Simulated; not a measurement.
# The 1T-ZrS2 bilayer (AA) between two gates, part 3 of 3

Aim: screening and gap of the neutral 1T-ZrS2 bilayer (AA) between oppositely charged gates.

Plane-wave DFT, PBE-D3(BJ), built-in PAW (set soft_1); PAW set soft_1 (the session's first sound run).

So far, gap along the path (eV): step 3 (gated layer, displacement field 0) 1.01; step 4 (displacement field 0.905 V/nm) 0.979; step 5 (displacement field 1.81 V/nm) 0.913; step 6 (displacement field 2.71 V/nm) 0.838.

### 7. Gated layer, displacement field 3.62 V/nm

The input, input.yaml:

```yaml
crystal:
  lattice:
    - [3.6411284177, 0.0, 0.0]
    - [-1.8205642088, 3.1533097082, 0.0]
    - [0.0, 0.0, 47.9689829985]
  atoms:
    - { symbol: S, position: [0.6666666667, 0.3333333333, 0.4096397041] }
    - { symbol: Zr, position: [0.0, 0.0, 0.4401151272] }
    - { symbol: S, position: [0.3333333333, 0.6666666667, 0.4705339701] }
    - { symbol: S, position: [0.6666666667, 0.3333333333, 0.5294660299] }
    - { symbol: Zr, position: [0.0, 0.0, 0.5598848728] }
    - { symbol: S, position: [0.3333333333, 0.6666666667, 0.5903602959] }
  periodic: [true, true, false]
  symmetry: { detect: true }
kpoints:
  mp_grid: { grid: [24, 24, 1] }
  band_path:
    path: [[0, 0, 0], [0.5, 0, 0], [0.33333333, 0.33333333, 0], [0, 0, 0]]
    npoints: 16
hamiltonian:
  xc: pbe
  dispersion: d3bj
  pseudopotentials: { kind: paw, paw: { folder: soft_1 } }
scf:
  occupations: { method: fermi_dirac, width: 0.02585 }
  convergence: { dr2_threshold: 1.0e-10 }
output:
  forces: true
  eigenvalues: true
  dos: { projected: true, e_range: [-3, 3], de: 0.01 }
  write_potential: true
  write_density: true
  volumetric_format: npy
  elf: true
external_charges:
  - { charge: 0, barrier: 10, axis: 3, height: 31.819, sigma: 0.25 }
  - { charge: -0.022963, axis: 3, height: 33.319, sigma: 0.5 }
  - { charge: 0, barrier: 10, axis: 3, height: 16.15, sigma: 0.25 }
  - { charge: 0.022963, axis: 3, height: 14.65, sigma: 0.5 }
```

Started as:

```console
> dft run input.yaml --threads 4 --pin off --max-ram 8192MiB --backend cpu --events-out ev --progress --plain --runs-dir out
```

Numbers of over 12 decimals in the logs are rounded to 6 here.

Output:

```text
[...]
Crystal: 6 atoms, lattice volume = 550.761 Å³
Basis set: ecut = 420 eV, 10625 PW (Γ), exchange–correlation on 50×50×648 points (8 copies of the dense FFT grid, shifted against one another)
Bands: 30, of which v1, the nominal top of the filled ones, is band 24 counted from 1 (23 counted from 0)
Symmetry: 6 space group operations
k-points: 61 of 576 (time reversal used)
[...]
--- Band table (eV; the first three rows and the last of 61) ---
  k-point 0: bands = [... 20 lower, -6.5939, -6.5939, -6.2414, -6.2414, -4.8803, -4.8803, -4.5457, -4.5457, ... 2 higher]
  k-point 1: bands = [... 20 lower, -6.6527, -6.6352, -6.3708, -6.2989, -4.8516, -4.8107, -4.5164, -4.4757, ... 2 higher]
  k-point 2: bands = [... 20 lower, -6.8005, -6.7339, -6.5576, -6.4441, -4.8147, -4.6303, -4.4786, -4.2951, ... 2 higher]
  k-point 60: bands = [... 20 lower, -8.2495, -8.1109, -8.0191, -7.7626, -4.1128, -3.7727, -3.4401, -3.4177, ... 2 higher]
[key lines of the parts left out:]
SCF converged after 15 iterations
Free energy (F): -11987.039265 eV
Fermi energy:    -5.876513 eV
```

The job ended after 51 s (4 threads of Arm Neoverse V2, shared host; peak memory 1.2 GiB; 3.3 min of CPU time).

The gap, the smaller of path and mesh, is 0.759 eV.

### 8. Gated layer, displacement field -1.81 V/nm

input.yaml: that of step 7 with these lines changed.

```diff
@@ -36,4 +36,4 @@
   - { charge: 0, barrier: 10, axis: 3, height: 31.819, sigma: 0.25 }
-  - { charge: -0.022963, axis: 3, height: 33.319, sigma: 0.5 }
+  - { charge: 0.011482, axis: 3, height: 33.319, sigma: 0.5 }
   - { charge: 0, barrier: 10, axis: 3, height: 16.15, sigma: 0.25 }
-  - { charge: 0.022963, axis: 3, height: 14.65, sigma: 0.5 }
+  - { charge: -0.011482, axis: 3, height: 14.65, sigma: 0.5 }
```

Output:

```text
[...]
Crystal: 6 atoms, lattice volume = 550.761 Å³
Basis set: ecut = 420 eV, 10625 PW (Γ), exchange–correlation on 50×50×648 points (8 copies of the dense FFT grid, shifted against one another)
Bands: 30, of which v1, the nominal top of the filled ones, is band 24 counted from 1 (23 counted from 0)
Symmetry: 6 space group operations
k-points: 61 of 576 (time reversal used)
[...]
--- Band table (eV; the first three rows and the last of 61) ---
  k-point 0: bands = [... 20 lower, -6.5112, -6.5112, -6.3154, -6.3154, -4.7938, -4.7938, -4.6244, -4.6244, ... 2 higher]
  k-point 1: bands = [... 20 lower, -6.6114, -6.5706, -6.4443, -6.3724, -4.7652, -4.7242, -4.5949, -4.5542, ... 2 higher]
  k-point 2: bands = [... 20 lower, -6.7980, -6.7197, -6.5805, -6.5165, -4.7283, -4.5569, -4.5437, -4.3737, ... 2 higher]
  k-point 60: bands = [... 20 lower, -8.1994, -8.1510, -8.1060, -7.8071, -4.0285, -3.8491, -3.3704, -3.3509, ... 2 higher]
[key lines of the parts left out:]
SCF converged after 16 iterations
Free energy (F): -11987.065941 eV
Fermi energy:    -5.873212 eV
```

It took 51 s on 4 threads; peak memory 1.2 GiB.

The gap, the smaller of path and mesh, is 0.913 eV.

### 9. The series together

This step: plane-wave DFT, PBE-D3(BJ), built-in PAW (set soft_1); response to a displacement field between two gates; PAW set soft_1.

The potential behind each gate is read from every run and counted from the uncharged case.

This step gave:

```
electrostatic distance between the gates : 9.124 Å
geometric distance between the gates     : 18.67 Å
```

Electron's potential behind the upper gate less behind the lower, less the value without field. The step of the electron's potential energy between the gates by displacement field D/eps0:

| displacement field D/eps0 (V/nm) | step of the electron's potential energy between the gates (eV) |
| --- | --- |
| -1.81 | -1.65 |
| 0.00 | 0 |
| 0.90 | 0.826 |
| 1.81 | 1.65 |
| 2.71 | 2.48 |
| 3.62 | 3.30 |

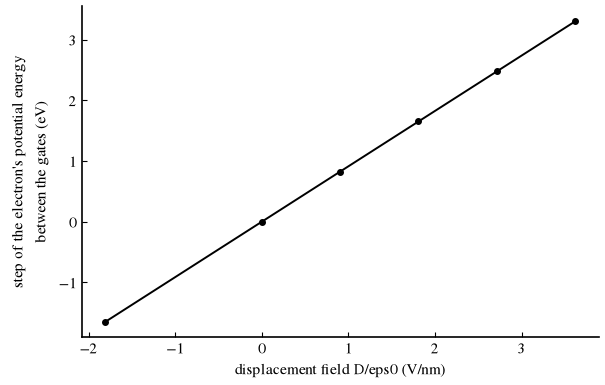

Step of the electron's potential energy between the gates against displacement field D/eps0.

The smaller of the gaps on the path and on the k-mesh, counted as 0 under 0.03 eV. The gap by displacement field D/eps0:

```csv
displacement field D/eps0 (V/nm),gap (eV)
-1.81,0.913
0.00,1.01
0.90,0.979
1.81,0.913
2.71,0.838
3.62,0.759
```

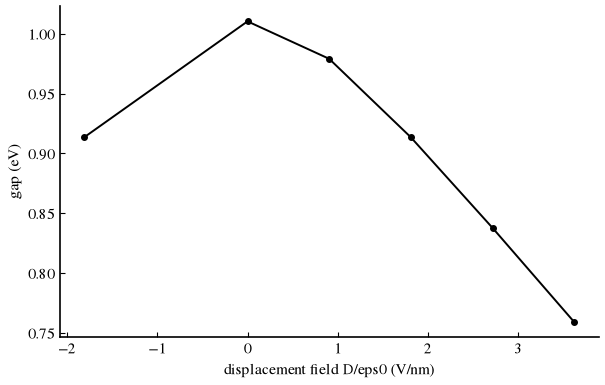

Gap against displacement field D/eps0.

By hand: 3.62 V/nm over the 18.67 Å between the sheets would give 6.76 V in vacuum; the run has 3.30 V, as over 9.12 Å.

### 10. A changed input

This step: plane-wave DFT, PBE-D3(BJ), built-in PAW (set soft_1).

A run with a changed input: it repeats the earlier run at 0.905 V/nm with accuracy to low.

input.yaml: that of step 8 with these lines changed.

```diff
@@ -29,3 +29,2 @@
   eigenvalues: true
-  dos: { projected: true, e_range: [-3, 3], de: 0.01 }
   write_potential: true
@@ -33,7 +32,7 @@
   volumetric_format: npy
-  elf: true
 external_charges:
   - { charge: 0, barrier: 10, axis: 3, height: 31.819, sigma: 0.25 }
-  - { charge: 0.011482, axis: 3, height: 33.319, sigma: 0.5 }
+  - { charge: -0.005741, axis: 3, height: 33.319, sigma: 0.5 }
   - { charge: 0, barrier: 10, axis: 3, height: 16.15, sigma: 0.25 }
-  - { charge: -0.011482, axis: 3, height: 14.65, sigma: 0.5 }
+  - { charge: 0.005741, axis: 3, height: 14.65, sigma: 0.5 }
+accuracy: low
```

Output:

```text
[...]
Crystal: 6 atoms, lattice volume = 550.761 Å³
Basis set: ecut = 420 eV, 10625 PW (Γ), exchange–correlation on 50×50×648 points (8 copies of the dense FFT grid, shifted against one another)
Bands: 30, of which v1, the nominal top of the filled ones, is band 24 counted from 1 (23 counted from 0)
Symmetry: 6 space group operations
k-points: 61 of 576 (time reversal used)
[...]
SCF iter   1: F=—  HF=-11988.662859 eV  |F-HF|=—  |Δ(HF+E_count)|=         —  Δρ=2.49e-2  dr2=5.41e0  ethr=3.10e-3  ⟨swp⟩=16.5  Hψ=16496  notcnv=0
[...]
SCF iter  15: F=-11987.072613 eV  HF=-11987.072613 eV  |F-HF|=8.91e-11  |Δ(HF+E_count)|=  1.75e-10  Δρ=4.53e-8  dr2=2.59e-11  ethr=1.00e-12  ⟨swp⟩=25.9  Hψ=17648  notcnv=0
SCF 1 converged in 15 iterations: F = -11987.072613 eV  dr2 = 2.59e-11
[...]
SCF converged after 15 iterations
Free energy (F): -11987.072613 eV
[...]
Internal energy: -11987.072613 eV  (E = F + TS)
E sigma→0 (E₀):  -11987.072613 eV
Fermi energy:    -5.872573 eV
[...]
--- Forces (eV/Å), atoms and charges each counted from 1 ---
  atom   1  S     -0.00000000    -0.00000000    -0.01383177
  atom   2  Zr     0.00000000     0.00000000     0.03655319
  atom   3  S      0.00000000     0.00000000    -0.01602348
  atom   4  S     -0.00000000    -0.00000000    -0.01428314
  atom   5  Zr     0.00000000     0.00000000     0.02986028
  atom   6  S      0.00000000     0.00000000    -0.02183489
  external charge   1     0.00000000     0.00000000     0.00362746
  external charge   2     0.00000000     0.00000000    -0.00025979
  external charge   3     0.00000000     0.00000000    -0.00406638
  external charge   4     0.00000000     0.00000000     0.00025963
  max |Σ_I F_I| component, the external charges' with the atoms': 1.12e-6 eV/Å
--- Band table (eV; the first three rows and the last of 61) ---
  k-point 0: bands = [... 20 lower, -6.4767, -6.4767, -6.3478, -6.3478, -4.7519, -4.7519, -4.6644, -4.6644, ... 2 higher]
  k-point 1: bands = [... 20 lower, -6.5856, -6.5368, -6.4770, -6.4041, -4.7235, -4.6825, -4.6346, -4.5941, ... 2 higher]
  k-point 2: bands = [... 20 lower, -6.8240, -6.6870, -6.5864, -6.5470, -4.6871, -4.5962, -4.5019, -4.4136, ... 2 higher]
  k-point 60: bands = [... 20 lower, -8.1848, -8.1632, -8.1411, -7.8203, -3.9905, -3.8851, -3.3440, -3.3317, ... 2 higher]
```

The job ended after 49 s (4 threads; peak memory 1.2 GiB).

```
                                                                                quantity  this run  earlier run  difference
                                                                 gap along the path (eV)    0.9791       0.9791           0
                                                 smallest direct gap along the path (eV)     1.596        1.596           0
                                                                  gap on the k-mesh (eV)    0.9791       0.9791           0
potential beyond the upper barrier and gate, less the barrier, from the Fermi level (eV)     6.285        6.285           0
```

Nothing in the table moves by 0.01 in its unit.

The change did no harm here.

### 11. Varying the input

This step: plane-wave DFT, PBE-D3(BJ), built-in PAW (set soft_1), but for the change named below.

Another changed input: it repeats the earlier run at 0.905 V/nm with hamiltonian.xc from pbe to revpbe and scf.mixing.preconditioner to none.

input.yaml: that of step 10 with these lines changed.

```diff
@@ -20,3 +20,3 @@
 hamiltonian:
-  xc: pbe
+  xc: revpbe
   dispersion: d3bj
@@ -26,2 +26,3 @@
   convergence: { dr2_threshold: 1.0e-10 }
+  mixing: { preconditioner: none }
 output:
@@ -37,2 +38 @@
   - { charge: 0.005741, axis: 3, height: 14.65, sigma: 0.5 }
-accuracy: low
```

Output:

```text
[...]
Crystal: 6 atoms, lattice volume = 550.761 Å³
Basis set: ecut = 420 eV, 10625 PW (Γ), exchange–correlation on 50×50×648 points (8 copies of the dense FFT grid, shifted against one another)
Bands: 30, of which v1, the nominal top of the filled ones, is band 24 counted from 1 (23 counted from 0)
Symmetry: 6 space group operations
k-points: 61 of 576 (time reversal used)
[...]
SCF iter   1: F=—  HF=-12009.992681 eV  |F-HF|=—  |Δ(HF+E_count)|=         —  Δρ=2.50e-2  dr2=5.42e0  ethr=3.10e-3  ⟨swp⟩=16.5  Hψ=16457  notcnv=0
[...]
SCF iter  18: F=-12008.474960 eV  HF=-12008.474960 eV  |F-HF|=1.46e-11  |Δ(HF+E_count)|=  1.67e-10  Δρ=5.12e-8  dr2=1.57e-11  ethr=1.00e-12  ⟨swp⟩=26.2  Hψ=20276  notcnv=0
SCF 1 converged in 18 iterations: F = -12008.474960 eV  dr2 = 1.57e-11
[...]
SCF converged after 18 iterations
Free energy (F): -12008.474960 eV
[...]
Internal energy: -12008.474960 eV  (E = F + TS)
E sigma→0 (E₀):  -12008.474960 eV
Fermi energy:    -5.785183 eV
[...]
--- Forces (eV/Å), atoms and charges each counted from 1 ---
  atom   1  S     -0.00000000    -0.00000000    -0.04059175
  atom   2  Zr     0.00000000     0.00000000     0.11316912
  atom   3  S      0.00000000     0.00000000     0.04622104
  atom   4  S     -0.00000000    -0.00000000    -0.07704142
  atom   5  Zr    -0.00000000    -0.00000000    -0.04592462
  atom   6  S      0.00000000     0.00000000     0.00461250
  external charge   1     0.00000000     0.00000000     0.00371153
  external charge   2     0.00000000     0.00000000    -0.00025979
  external charge   3     0.00000000     0.00000000    -0.00415648
  external charge   4     0.00000000     0.00000000     0.00025963
  max |Σ_I F_I| component, the external charges' with the atoms': 2.46e-7 eV/Å
--- Band table (eV; the first three rows and the last of 61) ---
  k-point 0: bands = [... 20 lower, -6.4087, -6.4087, -6.2792, -6.2792, -4.6518, -4.6518, -4.5627, -4.5627, ... 2 higher]
  k-point 1: bands = [... 20 lower, -6.5140, -6.4677, -6.4059, -6.3345, -4.6241, -4.5834, -4.5335, -4.4933, ... 2 higher]
  k-point 2: bands = [... 20 lower, -6.7478, -6.6156, -6.5107, -6.4753, -4.5876, -4.4953, -4.4046, -4.3147, ... 2 higher]
  k-point 60: bands = [... 20 lower, -8.0970, -8.0912, -8.0701, -7.7410, -3.8841, -3.7787, -3.2430, -3.2315, ... 2 higher]
```

Run time: 55 s. Hardware: 4 threads; peak memory 1.2 GiB; 3.6 min of CPU time.

This step gave:

```
gap on the k-mesh                                                                   : 1.016 eV
gap along the path                                                                  : 1.016 eV
smallest direct gap along the path                                                  : 1.627 eV
gap, the smaller of path and mesh                                                   : 1.016 eV
potential beyond the upper barrier and gate, less the barrier, from the Fermi level : 6.200 eV
```

The electronic bands at the labelled points (eV, zero at the Fermi level of the run, which the smearing sets inside the gap):

| point | band 21 | band 22 | band 23 | band 24 | band 25 | band 26 | band 27 | band 28 |
| --- | --- | --- | --- | --- | --- | --- | --- | --- |
| Γ | -0.62 | -0.62 | -0.49 | -0.49 | 1.13 | 1.13 | 1.22 | 1.22 |
| M | -2.03 | -1.58 | -1.41 | -1.38 | 0.52 | 0.65 | 2.91 | 3.00 |
| K | -2.31 | -2.31 | -2.28 | -1.96 | 1.90 | 2.01 | 2.54 | 2.55 |
| Γ | -0.62 | -0.62 | -0.49 | -0.49 | 1.13 | 1.13 | 1.22 | 1.22 |

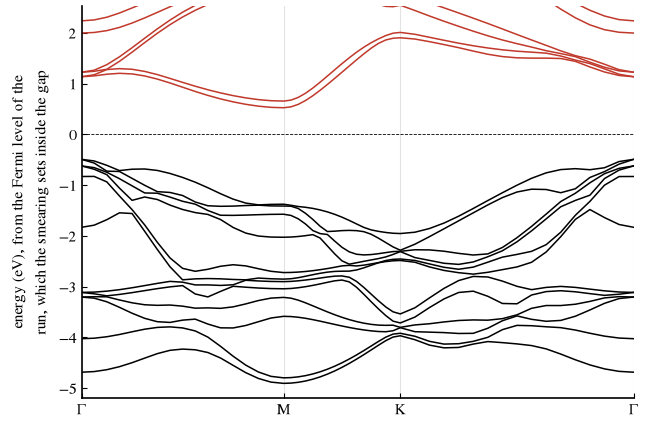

Electronic bands along the path; lines of filled and empty bands in two colours.

Force by atom:

```
atom  x (eV/Å)  y (eV/Å)  z (eV/Å)   size
  S1     0.000     0.000    -0.041  0.041
 Zr2     0.000     0.000     0.113  0.113
  S3     0.000     0.000     0.046  0.046
  S4     0.000     0.000    -0.077  0.077
 Zr5     0.000     0.000    -0.046  0.046
  S6     0.000     0.000     0.005  0.005
```

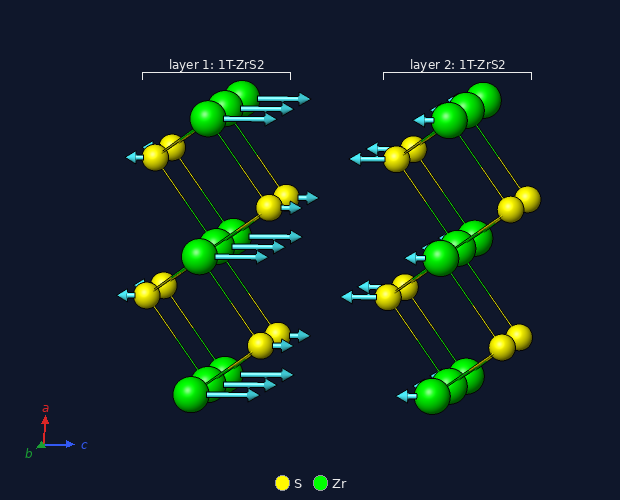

Force as arrows, the longest 0.113 eV/Å. 2×2×1 cells are drawn. Some periodic images of atoms are drawn too.

```
                                                                                quantity  this run  earlier run  difference
                                                                 gap along the path (eV)     1.016       0.9791       0.037
                                                 smallest direct gap along the path (eV)     1.627        1.596       0.031
                                                                  gap on the k-mesh (eV)     1.016       0.9791       0.037
potential beyond the upper barrier and gate, less the barrier, from the Fermi level (eV)     6.200        6.285      -0.086
```

What moves beyond 0.01 in its unit (for the dipole 0.5 % and 5e-5 e·Å): potential beyond the upper barrier and gate, less the barrier, from the Fermi level (-0.0857 eV), gap along the path (+0.0374 eV), gap on the k-mesh (+0.0374 eV) and smallest direct gap along the path (+0.0315 eV).

### 12. What came out

```json
{
  "gap with uncharged gates": "1.01 eV",
  "electrostatic distance between the gates": "9.12 Å",
  "geometric distance between the gates": "18.7 Å",
  "gap at 3.62 V/nm": "0.759 eV"
}
```

The gap goes from 1.01 to 0.76 eV at 3.6 V/nm. The layers screen the field: the voltage is that of a vacuum gap 9.5 Å narrower than the real distance. The gates are charged sheets behind model barriers, not atoms. Gaps are the smaller of those on the path and on the mesh; band edges between these points would make them smaller still. Spin-orbit coupling is left out.

[Logs are printed without paths, hosts, clocks, repeated set-up lines and the standing remarks that a program may print on its own settings, such as how far it seeks lower states.]

[Hosts, paths, dates, database ids (printed as entryN), source tags and the programs' standing remarks are cut or masked in the printed files.]

[Maps of the electrostatic potential energy from the program leave out the sawtooth potential of an applied field or a dipole correction, so their vacuum need not be flat; planar profiles and work functions include it.]
